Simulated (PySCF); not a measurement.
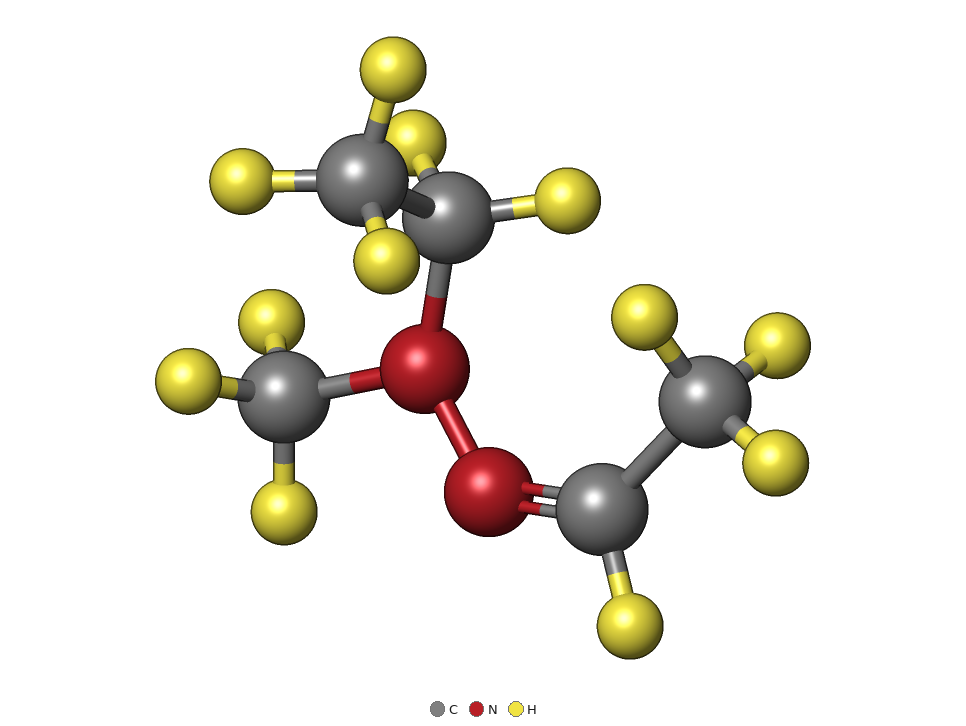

The picture comes from a calculation with PySCF.

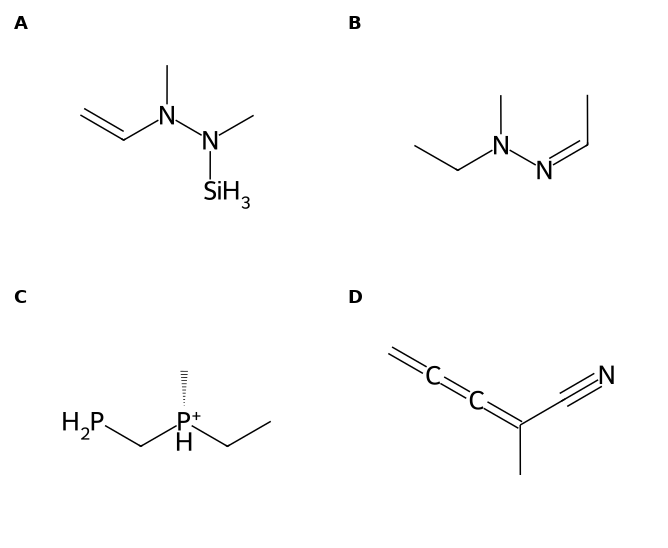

Which structural formula matches the 3D model?

Answer. B, `C/C=N\N(C)CC`.

Cost: 4 timed runs behind this (inputs of 12 to 19 atoms) took 22 to 79 s of wall time each, on one thread of Arm Neoverse N1 or Arm Neoverse V2. The hosts were shared with other jobs, which can slow a run.
